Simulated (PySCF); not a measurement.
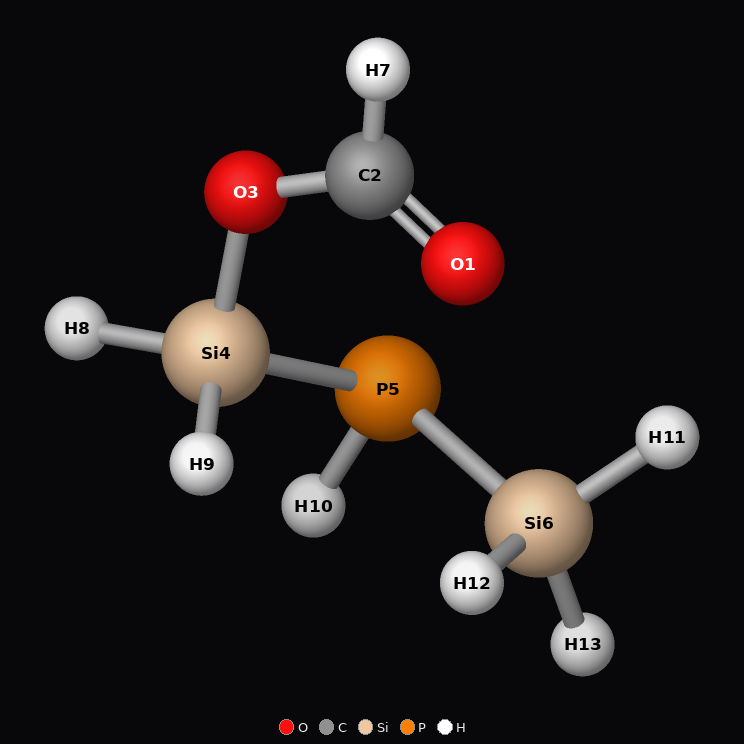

The geometry was computed by an optimisation with PBE0-D3(BJ)/def2-SVP. No frequency run is at hand to confirm it as a minimum. Method: B3LYP/pcJ-1 indirect spin-spin coupling, non-relativistic, gas phase (PySCF 2.14.0). Isotopes: 13C, 1H, 17O, 31P, 29Si.

Give the spin–spin coupling constants of these pairs, with the number of bonds between them: Si4/H9, Si4/P5, Si6/H11, Si4/H10, P5/H9, P5/H8, P5/H12, P5/H11, Si6/H10, O1/Si4, Si4/H12, Si6/H8, Si6/H9.

| pair | bonds apart | J (Hz) |
| --- | --- | --- |
| Si4, H9 | 1 | −256.9 |
| Si4, P5 | 1 | 75.4 |
| Si6, H11 | 1 | −251.2 |
| Si4, H10 | 2 | 1.5 |
| P5, H9 | 2 | −3.9 |
| P5, H8 | 2 | 28.5 |
| P5, H12 | 2 | −0.7 |
| P5, H11 | 2 | 52.8 |
| Si6, H10 | 2 | 3.5 |
| O1, Si4 | 3 | 3.0 |
| Si4, H12 | 3 | −13.2 |
| Si6, H8 | 3 | −8.2 |
| Si6, H9 | 3 | −8.3 |

The B3LYP/pcJ-1 indirect spin-spin coupling run behind this (13 atoms in its input) took 55 s of wall time on one thread of Arm Neoverse V2, with a peak memory of 1 GiB. The host was shared, so the time is rough.
